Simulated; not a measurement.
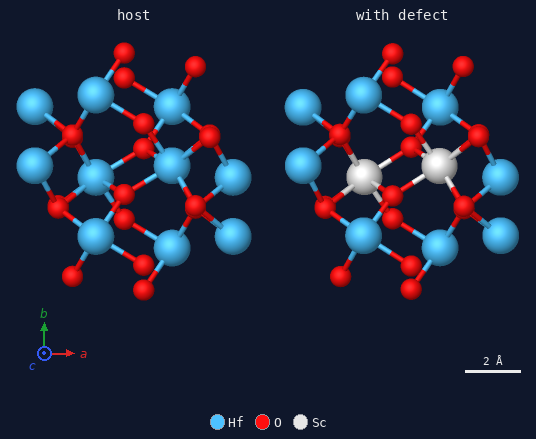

Left: perfect HfO$_{2}$. Right: the same region with a pair of point defects, after relaxing the atoms in a supercell of 96 sites. The picture is a ball-and-stick view of the atoms within 4.6 Å of one point, in a slice 5.0 Å thick across the line of sight, seen along the c axis.

Method: DFT, PBEsol, PAW, plane waves. Set-up: plane-wave cutoff 420 eV; k-point mesh 1 × 1 × 1; mesh shifted by (0.25, 0.25, 0.25); no spin polarisation. Fermi-Dirac smearing of 0.01 eV. The axes drawn are those of the host's conventional cell.

**Which defect is it?**

Two hafnium atoms are replaced by scandium, the two sites 3.3 Å apart.

The charge state of the cell is 0.

**How does the lattice respond?**

One site: in the host the Hf atom has 7 O at 2.04 to 2.23 Å; the Sc atom ends with 7 O at 2.03 to 2.30 Å. The other site: in the host the Hf atom has 7 O at 2.04 to 2.23 Å; the Sc atom ends with 7 O at 2.03 to 2.30 Å. Of the host's atoms, an oxygen atom moves furthest from its site, by 0.06 Å.

The PBEsol relaxation behind this (96 atoms in its input) took 11 s of wall time on one NVIDIA H100 GPU, with 4 threads of AMD EPYC 7R13. The machine was shared with other jobs. The program was a development build.
